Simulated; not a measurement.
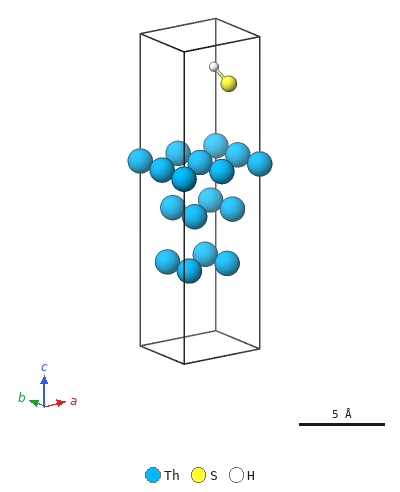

**Figure 1.** The starting structure (ball-and-stick view of the cell of the calculation, with the vacuum cut short, seen slightly off an axis).

**Molecular dynamics, with input and output: Th$_{12}$HS (part 1 of 2)**

- system: Th$_{12}$HS (slab, 14 atoms in the cell)
- method: DFT PBE, scalar-relativistic, plane waves, PAW, no spin polarisation

One setting was made poor on purpose. The input holds or restrains some coordinates. It belongs to a series of runs on one base structure; here: an input spoilt on purpose.

What the program printed
```
Warning: md: disabling space-group detection — thermal motion breaks the input geometry's symmetry, so no spatial operation reduces the k-mesh or symmetrises the density; time reversal is kept, so that k and −k are solved as one point where they differ and the mesh holds both, and exact exchange and, on two spinor components, a DFT+U term hold to it where the run has them: on two components no moment then forms, and a state that bears one, which a typed moment (crystal.atoms[].spin; refused beside efield: under a hybrid functional) reaches, can lie lower, under hf by electronvolts; crystal.symmetry.detect: false (a key that needs symmetry detection or time reversal refuses this as the deck is read) with time_reversal: false beside it drops time reversal too
Warning: basis.ecutwfc = 90 eV is below the records' recommended 420 eV, and the density's cutoff is lower with it unless basis.ecutrho_ratio is high enough to keep the records' density cutoff: compare with a run at a higher cutoff
Engine: dft, aarch64-unknown-linux-gnu
Pseudopotentials: kind: paw
Pseudopotential: Th, paw, valence charge 12, recommended cutoff 420 eV (normal), Th.paw
Pseudopotential: S, paw, valence charge 6, recommended cutoff 420 eV (normal), S.paw
Pseudopotential: H, paw, valence charge 1, recommended cutoff 420 eV (normal), H.paw
Functional definition: PBE
  parameter kappa = 0.804
  parameter beta = 0.06672455060314922
  exchange = pbe_x(kappa = kappa, mu = beta*pi^2/3)
  correlation = pbe_c(beta = beta)
Crystal: 14 atoms, lattice volume = 932.663 Å³
Basis set: ecut = 90 eV, 1809 PW (Γ), exchange–correlation on 48×48×144 points (8 copies of the dense FFT grid, shifted against one another)
Bands: 91, of which v1, the nominal top of the filled ones, is band 76 counted from 1 (75 counted from 0)
Symmetry: 1 space group operations
k-points: 4
Non-local potential: Th, projectors of the file, l = 0: 3, l = 1: 2, l = 2: 2, l = 3: 3
Non-local potential: S, projectors of the file, l = 0: 2, l = 1: 2, l = 2: 2
Non-local potential: H, projectors of the file, l = 0: 2, l = 1: 1
PAW form: soft (Blöchl's): semilocal exchange-correlation on the pseudo side does not see the compensation charge
PAW one-centre angular grid: Th, 590 points (default); XC on 64 Gauss nodes
PAW one-centre angular grid: S, 110 points (default); XC on 64 Gauss nodes
PAW one-centre angular grid: H, 110 points (default); XC on 64 Gauss nodes
Initial density: superposition of atomic densities (neutral atoms: chi_scale 0, normalization atom), corrected by the library's trained network
Initial wavefunctions: pseudopotential atomic-orbital guess
Functional: x = pbe(κ = 0.804, μ = 0.2195149727645171), c = pbe(β = 0.06672455060314922)
SCF iter   1: F=—  HF=-159532.915541 eV  |F-HF|=—  |Δ(HF+E_count)|=         —  Δρ=4.25e-2  dr2=2.49e1  ethr=1.77e-3  ⟨swp⟩=11.0  Hψ=2011  notcnv=0  defer=1
preconditioner: auto → LDOS  [metal: Δε(μ)=0.142 eV  Ē_g=2.421 eV  σ=0.100 eV  W_gap=0.32  n_scr=120 (ndim 8)  ℏωp=8.9 eV  f_vac=0.426  D(μ)=17.03/eV (n_scr^D=96)  β→1.0]
SCF iter   2: F=—  HF=-159538.669484 eV  |F-HF|=—  |Δ(HF+E_count)|=    5.75e0  Δρ=3.50e-2  dr2=1.24e2  ethr=1.77e-3  ⟨swp⟩=4.2  Hψ=843  notcnv=0  recentre
SCF iter   3: F=—  HF=-159530.425707 eV  |F-HF|=—  |Δ(HF+E_count)|=    8.24e0  Δρ=2.18e-2  dr2=1.31e1  ethr=1.77e-3  ⟨swp⟩=3.8  Hψ=953  notcnv=0
SCF iter   4: F=—  HF=-159528.449268 eV  |F-HF|=—  |Δ(HF+E_count)|=    1.98e0  Δρ=8.10e-3  dr2=5.96e0  ethr=1.77e-3  ⟨swp⟩=2.5  Hψ=555  notcnv=0
SCF iter   5: F=—  HF=-159527.542202 eV  |F-HF|=—  |Δ(HF+E_count)|=   9.07e-1  Δρ=5.50e-3  dr2=3.26e0  ethr=1.77e-3  ⟨swp⟩=2.2  Hψ=450  notcnv=0
SCF iter   6: F=—  HF=-159534.093676 eV  |F-HF|=—  |Δ(HF+E_count)|=    6.55e0  Δρ=3.15e-2  dr2=9.95e1  ethr=1.77e-3  ⟨swp⟩=2.2  Hψ=597  notcnv=0  recentre
SCF iter   7: F=—  HF=-159527.522870 eV  |F-HF|=—  |Δ(HF+E_count)|=    6.57e0  Δρ=5.85e-3  dr2=3.24e0  ethr=1.77e-3  ⟨swp⟩=2.0  Hψ=547  notcnv=0
SCF iter   8: F=—  HF=-159527.312200 eV  |F-HF|=—  |Δ(HF+E_count)|=   2.11e-1  Δρ=1.38e-3  dr2=2.43e-1  ethr=1.77e-3  ⟨swp⟩=1.0  Hψ=420  notcnv=0
SCF iter   9: F=—  HF=-159527.308377 eV  |F-HF|=—  |Δ(HF+E_count)|=   3.82e-3  Δρ=7.84e-4  dr2=6.77e-2  ethr=1.61e-4  ⟨swp⟩=1.0  Hψ=364  notcnv=0
SCF iter  10: F=—  HF=-159527.328689 eV  |F-HF|=—  |Δ(HF+E_count)|=   2.03e-2  Δρ=4.14e-3  dr2=1.55e0  ethr=4.48e-5  ⟨swp⟩=2.0  Hψ=378  notcnv=0  recentre
SCF iter  11: F=—  HF=-159527.340599 eV  |F-HF|=—  |Δ(HF+E_count)|=   1.19e-2  Δρ=3.65e-3  dr2=1.22e0  ethr=4.48e-5  ⟨swp⟩=2.0  Hψ=524  notcnv=0
SCF iter  12: F=—  HF=-159527.309193 eV  |F-HF|=—  |Δ(HF+E_count)|=   3.14e-2  Δρ=9.79e-4  dr2=9.91e-2  ethr=4.48e-5  ⟨swp⟩=2.0  Hψ=371  notcnv=0
SCF iter  13: F=—  HF=-159527.313112 eV  |F-HF|=—  |Δ(HF+E_count)|=   3.92e-3  Δρ=2.04e-3  dr2=3.86e-1  ethr=4.48e-5  ⟨swp⟩=1.0  Hψ=364  notcnv=0  recentre
SCF iter  14: F=—  HF=-159527.307755 eV  |F-HF|=—  |Δ(HF+E_count)|=   5.36e-3  Δρ=5.33e-4  dr2=2.77e-2  ethr=4.48e-5  ⟨swp⟩=1.0  Hψ=420  notcnv=0
SCF iter  15: F=—  HF=-159527.307346 eV  |F-HF|=—  |Δ(HF+E_count)|=   4.09e-4  Δρ=1.71e-4  dr2=2.84e-3  ethr=1.83e-5  ⟨swp⟩=1.0  Hψ=364  notcnv=0
SCF iter  16: F=—  HF=-159527.307274 eV  |F-HF|=—  |Δ(HF+E_count)|=   7.28e-5  Δρ=3.75e-5  dr2=1.43e-4  ethr=1.88e-6  ⟨swp⟩=2.0  Hψ=405  notcnv=0
SCF iter  17: F=—  HF=-159527.307271 eV  |F-HF|=—  |Δ(HF+E_count)|=   3.11e-6  Δρ=1.08e-5  dr2=1.00e-5  ethr=9.44e-8  ⟨swp⟩=2.0  Hψ=526  notcnv=0
SCF iter  18: F=—  HF=-159527.339271 eV  |F-HF|=—  |Δ(HF+E_count)|=   3.20e-2  Δρ=5.25e-5  dr2=1.04e-4  ethr=6.64e-9  ⟨swp⟩=3.0  Hψ=838  notcnv=0
SCF iter  19: F=—  HF=-159527.339271 eV  |F-HF|=—  |Δ(HF+E_count)|=   4.53e-8  Δρ=5.23e-5  dr2=1.04e-4  ethr=6.64e-9  ⟨swp⟩=1.0  Hψ=364  notcnv=0
SCF iter  20: F=—  HF=-159527.339268 eV  |F-HF|=—  |Δ(HF+E_count)|=   2.14e-6  Δρ=3.81e-5  dr2=5.71e-5  ethr=6.64e-9  ⟨swp⟩=1.2  Hψ=365  notcnv=0
SCF iter  21: F=—  HF=-159527.339268 eV  |F-HF|=—  |Δ(HF+E_count)|=   5.31e-7  Δρ=3.34e-5  dr2=4.24e-5  ethr=6.64e-9  ⟨swp⟩=1.0  Hψ=364  notcnv=0
SCF iter  22: F=—  HF=-159527.339266 eV  |F-HF|=—  |Δ(HF+E_count)|=   1.58e-6  Δρ=1.06e-5  dr2=5.27e-6  ethr=6.64e-9  ⟨swp⟩=2.0  Hψ=467  notcnv=0
SCF iter  23: F=—  HF=-159527.339266 eV  |F-HF|=—  |Δ(HF+E_count)|=   1.70e-7  Δρ=1.45e-5  dr2=8.30e-6  ethr=3.49e-9  ⟨swp⟩=1.0  Hψ=364  notcnv=0
SCF iter  24: F=—  HF=-159527.339266 eV  |F-HF|=—  |Δ(HF+E_count)|=   2.39e-7  Δρ=7.36e-6  dr2=2.26e-6  ethr=3.49e-9  ⟨swp⟩=1.0  Hψ=364  notcnv=0
SCF iter  25: F=—  HF=-159527.339266 eV  |F-HF|=—  |Δ(HF+E_count)|=   8.31e-8  Δρ=1.51e-6  dr2=9.29e-8  ethr=1.50e-9  ⟨swp⟩=1.0  Hψ=364  notcnv=0
SCF iter  26: F=-159527.339266 eV  HF=-159527.339266 eV  |F-HF|=2.91e-11  |Δ(HF+E_count)|=   4.71e-9  Δρ=1.01e-7  dr2=1.50e-10  ethr=9.27e-12  ⟨swp⟩=3.8  Hψ=1268  notcnv=0
SCF 1 converged in 26 iterations: F = -159527.339266 eV  dr2 = 1.50e-10
  greatest PAW one-centre occupation: 1.316 electrons in one spin orbital (limit 2), on the Th atom at site 4 (counted from 0), in its partial waves of l = 0
md step     0: t =     0.00 fs  T =   618.9 K  F+E_penalty+E_count = -159527.33926613 eV  E_kin = 0.800029 eV  conserved = -159526.53923741 eV  (26 SCF iters)
Initial density: handed on by an earlier stage of this run
Initial wavefunctions: those handed on with the density
[...]
preconditioner: auto → LDOS  [metal: Δε(μ)=0.092 eV  Ē_g=2.506 eV  σ=0.100 eV  W_gap=0.23  n_scr=120 (ndim 8)  ℏωp=9.0 eV  f_vac=0.416  D(μ)=25.06/eV (n_scr^D=176)  β→1.0]
md step     1: t =     0.50 fs  T =   622.2 K  F+E_penalty+E_count = -159527.34346164 eV  E_kin = 0.804213 eV  conserved = -159526.53924905 eV  (8 SCF iters)
preconditioner: auto → LDOS  [metal: Δε(μ)=0.091 eV  Ē_g=2.505 eV  σ=0.100 eV  W_gap=0.22  n_scr=120 (ndim 8)  ℏωp=9.0 eV  f_vac=0.416  D(μ)=25.07/eV (n_scr^D=176)  β→1.0]
md step     2: t =     1.00 fs  T =   626.2 K  F+E_penalty+E_count = -159527.34872547 eV  E_kin = 0.809445 eV  conserved = -159526.53928008 eV  (8 SCF iters)
preconditioner: auto → LDOS  [metal: Δε(μ)=0.090 eV  Ē_g=2.504 eV  σ=0.100 eV  W_gap=0.22  n_scr=120 (ndim 8)  ℏωp=9.0 eV  f_vac=0.416  D(μ)=25.08/eV (n_scr^D=176)  β→1.0]
md step     3: t =     1.50 fs  T =   630.7 K  F+E_penalty+E_count = -159527.35457222 eV  E_kin = 0.815253 eV  conserved = -159526.53931912 eV  (8 SCF iters)
preconditioner: auto → LDOS  [metal: Δε(μ)=0.089 eV  Ē_g=2.504 eV  σ=0.100 eV  W_gap=0.22  n_scr=120 (ndim 8)  ℏωp=9.0 eV  f_vac=0.416  D(μ)=25.08/eV (n_scr^D=176)  β→1.0]
md step     4: t =     2.00 fs  T =   635.2 K  F+E_penalty+E_count = -159527.36038659 eV  E_kin = 0.821034 eV  conserved = -159526.53935292 eV  (9 SCF iters)
preconditioner: auto → LDOS  [metal: Δε(μ)=0.090 eV  Ē_g=2.504 eV  σ=0.100 eV  W_gap=0.22  n_scr=120 (ndim 8)  ℏωp=9.0 eV  f_vac=0.416  D(μ)=24.97/eV (n_scr^D=176)  β→1.0]
md step     5: t =     2.50 fs  T =   639.2 K  F+E_penalty+E_count = -159527.36563001 eV  E_kin = 0.826259 eV  conserved = -159526.53937126 eV  (10 SCF iters)
preconditioner: auto → LDOS  [metal: Δε(μ)=0.089 eV  Ē_g=2.503 eV  σ=0.100 eV  W_gap=0.22  n_scr=120 (ndim 8)  ℏωp=9.0 eV  f_vac=0.416  D(μ)=24.94/eV (n_scr^D=176)  β→1.0]
md step     6: t =     3.00 fs  T =   642.6 K  F+E_penalty+E_count = -159527.37000249 eV  E_kin = 0.830633 eV  conserved = -159526.53936993 eV  (10 SCF iters)
preconditioner: auto → LDOS  [metal: Δε(μ)=0.088 eV  Ē_g=2.502 eV  σ=0.100 eV  W_gap=0.22  n_scr=120 (ndim 8)  ℏωp=9.0 eV  f_vac=0.416  D(μ)=24.91/eV (n_scr^D=176)  β→1.0]
md step     7: t =     3.50 fs  T =   645.3 K  F+E_penalty+E_count = -159527.37351099 eV  E_kin = 0.834160 eV  conserved = -159526.53935099 eV  (8 SCF iters)
preconditioner: auto → LDOS  [metal: Δε(μ)=0.088 eV  Ē_g=2.501 eV  σ=0.100 eV  W_gap=0.22  n_scr=120 (ndim 8)  ℏωp=9.0 eV  f_vac=0.416  D(μ)=24.88/eV (n_scr^D=176)  β→1.0]
md step     8: t =     4.00 fs  T =   647.6 K  F+E_penalty+E_count = -159527.37643975 eV  E_kin = 0.837119 eV  conserved = -159526.53932113 eV  (11 SCF iters)
preconditioner: auto → LDOS  [metal: Δε(μ)=0.087 eV  Ē_g=2.501 eV  σ=0.100 eV  W_gap=0.21  n_scr=120 (ndim 8)  ℏωp=9.0 eV  f_vac=0.416  D(μ)=24.86/eV (n_scr^D=176)  β→1.0]
md step     9: t =     4.50 fs  T =   649.8 K  F+E_penalty+E_count = -159527.37924960 eV  E_kin = 0.839961 eV  conserved = -159526.53928876 eV  (9 SCF iters)
preconditioner: auto → LDOS  [metal: Δε(μ)=0.086 eV  Ē_g=2.500 eV  σ=0.100 eV  W_gap=0.21  n_scr=120 (ndim 8)  ℏωp=9.0 eV  f_vac=0.416  D(μ)=24.86/eV (n_scr^D=176)  β→1.0]
md step    10: t =     5.00 fs  T =   652.3 K  F+E_penalty+E_count = -159527.38244614 eV  E_kin = 0.843184 eV  conserved = -159526.53926166 eV  (8 SCF iters)
preconditioner: auto → LDOS  [metal: Δε(μ)=0.086 eV  Ē_g=2.500 eV  σ=0.100 eV  W_gap=0.21  n_scr=120 (ndim 8)  ℏωp=9.0 eV  f_vac=0.416  D(μ)=24.79/eV (n_scr^D=176)  β→1.0]
md step    11: t =     5.50 fs  T =   655.4 K  F+E_penalty+E_count = -159527.38645327 eV  E_kin = 0.847207 eV  conserved = -159526.53924591 eV  (10 SCF iters)
preconditioner: auto → LDOS  [metal: Δε(μ)=0.086 eV  Ē_g=2.500 eV  σ=0.100 eV  W_gap=0.21  n_scr=120 (ndim 8)  ℏωp=9.0 eV  f_vac=0.416  D(μ)=24.76/eV (n_scr^D=176)  β→1.0]
md step    12: t =     6.00 fs  T =   659.3 K  F+E_penalty+E_count = -159527.39151735 eV  E_kin = 0.852273 eV  conserved = -159526.53924475 eV  (10 SCF iters)
preconditioner: auto → LDOS  [metal: Δε(μ)=0.085 eV  Ē_g=2.501 eV  σ=0.100 eV  W_gap=0.21  n_scr=120 (ndim 8)  ℏωp=9.0 eV  f_vac=0.416  D(μ)=24.72/eV (n_scr^D=176)  β→1.0]
md step    13: t =     6.50 fs  T =   664.1 K  F+E_penalty+E_count = -159527.39765534 eV  E_kin = 0.858398 eV  conserved = -159526.53925771 eV  (9 SCF iters)
preconditioner: auto → LDOS  [metal: Δε(μ)=0.085 eV  Ē_g=2.502 eV  σ=0.100 eV  W_gap=0.21  n_scr=120 (ndim 8)  ℏωp=9.0 eV  f_vac=0.416  D(μ)=24.69/eV (n_scr^D=176)  β→1.0]
md step    14: t =     7.00 fs  T =   669.5 K  F+E_penalty+E_count = -159527.40465305 eV  E_kin = 0.865371 eV  conserved = -159526.53928247 eV  (7 SCF iters)
preconditioner: auto → LDOS  [metal: Δε(μ)=0.084 eV  Ē_g=2.503 eV  σ=0.100 eV  W_gap=0.21  n_scr=120 (ndim 8)  ℏωp=9.0 eV  f_vac=0.416  D(μ)=24.63/eV (n_scr^D=176)  β→1.0]
md step    15: t =     7.50 fs  T =   675.2 K  F+E_penalty+E_count = -159527.41211264 eV  E_kin = 0.872799 eV  conserved = -159526.53931373 eV  (5 SCF iters)
preconditioner: auto → LDOS  [metal: Δε(μ)=0.083 eV  Ē_g=2.504 eV  σ=0.100 eV  W_gap=0.21  n_scr=120 (ndim 8)  ℏωp=9.0 eV  f_vac=0.416  D(μ)=24.59/eV (n_scr^D=176)  β→1.0]
md step    16: t =     8.00 fs  T =   681.0 K  F+E_penalty+E_count = -159527.41954594 eV  E_kin = 0.880203 eV  conserved = -159526.53934291 eV  (2 SCF iters)
preconditioner: auto → LDOS  [metal: Δε(μ)=0.083 eV  Ē_g=2.506 eV  σ=0.100 eV  W_gap=0.20  n_scr=120 (ndim 8)  ℏωp=9.0 eV  f_vac=0.416  D(μ)=24.56/eV (n_scr^D=176)  β→1.0]
md step    17: t =     8.50 fs  T =   686.3 K  F+E_penalty+E_count = -159527.42649819 eV  E_kin = 0.887136 eV  conserved = -159526.53936177 eV  (3 SCF iters)
preconditioner: auto → LDOS  [metal: Δε(μ)=0.082 eV  Ē_g=2.507 eV  σ=0.100 eV  W_gap=0.20  n_scr=120 (ndim 8)  ℏωp=9.0 eV  f_vac=0.416  D(μ)=24.52/eV (n_scr^D=176)  β→1.0]
md step    18: t =     9.00 fs  T =   691.1 K  F+E_penalty+E_count = -159527.43267920 eV  E_kin = 0.893315 eV  conserved = -159526.53936381 eV  (3 SCF iters)
preconditioner: auto → LDOS  [metal: Δε(μ)=0.081 eV  Ē_g=2.508 eV  σ=0.100 eV  W_gap=0.20  n_scr=120 (ndim 8)  ℏωp=9.0 eV  f_vac=0.416  D(μ)=24.48/eV (n_scr^D=176)  β→1.0]
md step    19: t =     9.50 fs  T =   695.3 K  F+E_penalty+E_count = -159527.43806615 eV  E_kin = 0.898720 eV  conserved = -159526.53934658 eV  (4 SCF iters)
preconditioner: auto → LDOS  [metal: Δε(μ)=0.082 eV  Ē_g=2.511 eV  σ=0.100 eV  W_gap=0.20  n_scr=120 (ndim 8)  ℏωp=9.0 eV  f_vac=0.416  D(μ)=24.34/eV (n_scr^D=176)  β→1.0]
md step    20: t =    10.00 fs  T =   699.1 K  F+E_penalty+E_count = -159527.44293824 eV  E_kin = 0.903624 eV  conserved = -159526.53931374 eV  (9 SCF iters)
preconditioner: auto → LDOS  [metal: Δε(μ)=0.080 eV  Ē_g=2.511 eV  σ=0.100 eV  W_gap=0.20  n_scr=120 (ndim 8)  ℏωp=9.0 eV  f_vac=0.416  D(μ)=24.40/eV (n_scr^D=176)  β→1.0]
md step    21: t =    10.50 fs  T =   702.9 K  F+E_penalty+E_count = -159527.44781508 eV  E_kin = 0.908540 eV  conserved = -159526.53927490 eV  (3 SCF iters)
preconditioner: auto → LDOS  [metal: Δε(μ)=0.079 eV  Ē_g=2.512 eV  σ=0.100 eV  W_gap=0.20  n_scr=120 (ndim 8)  ℏωp=9.0 eV  f_vac=0.416  D(μ)=24.35/eV (n_scr^D=176)  β→1.0]
md step    22: t =    11.00 fs  T =   707.1 K  F+E_penalty+E_count = -159527.45330250 eV  E_kin = 0.914059 eV  conserved = -159526.53924313 eV  (4 SCF iters)
preconditioner: auto → LDOS  [metal: Δε(μ)=0.078 eV  Ē_g=2.512 eV  σ=0.100 eV  W_gap=0.19  n_scr=120 (ndim 8)  ℏωp=9.0 eV  f_vac=0.416  D(μ)=24.31/eV (n_scr^D=176)  β→1.0]
md step    23: t =    11.50 fs  T =   712.3 K  F+E_penalty+E_count = -159527.45989031 eV  E_kin = 0.920660 eV  conserved = -159526.53922984 eV  (2 SCF iters)
[...]
SCF iter   1: F=—  HF=-159527.467774 eV  |F-HF|=—  |Δ(HF+E_count)|=         —  Δρ=6.19e-6  dr2=3.01e-7  ethr=1.82e-9  ⟨swp⟩=3.0  Hψ=571  notcnv=0
preconditioner: auto → LDOS  [metal: Δε(μ)=0.078 eV  Ē_g=2.512 eV  σ=0.100 eV  W_gap=0.19  n_scr=120 (ndim 8)  ℏωp=9.0 eV  f_vac=0.416  D(μ)=24.26/eV (n_scr^D=176)  β→1.0]
SCF iter   2: F=—  HF=-159527.467778 eV  |F-HF|=—  |Δ(HF+E_count)|=   4.43e-6  Δρ=1.24e-6  dr2=3.96e-8  ethr=1.99e-10  ⟨swp⟩=3.8  Hψ=898  notcnv=0
SCF iter   3: F=-159527.467778 eV  HF=-159527.467778 eV  |F-HF|=1.16e-10  |Δ(HF+E_count)|=  7.86e-10  Δρ=5.15e-7  dr2=6.70e-9  ethr=9.27e-12  ⟨swp⟩=5.0  Hψ=1119  notcnv=0
SCF 25 converged in 3 iterations: F = -159527.467778 eV  dr2 = 6.70e-9
md step    24: t =    12.00 fs  T =   718.3 K  F+E_penalty+E_count = -159527.46777822 eV  E_kin = 0.928538 eV  conserved = -159526.53924006 eV  (3 SCF iters)
iter 1 solved again at ethr=1.20e-6 eV; its pass at ethr=3.10e-3 eV (dr2=1.81e-3 eV) is discarded
```

The PBE dynamics run behind this (14 atoms in its input) took 31 s on 2 threads of Arm Neoverse V2, with a peak memory of 0.47 GiB. Command: `dft run input.yaml --threads 2 --pin off --max-ram 5120MiB --backend cpu --events-out ev --progress --plain --runs-dir out`. The host was shared, and the program was a development build.
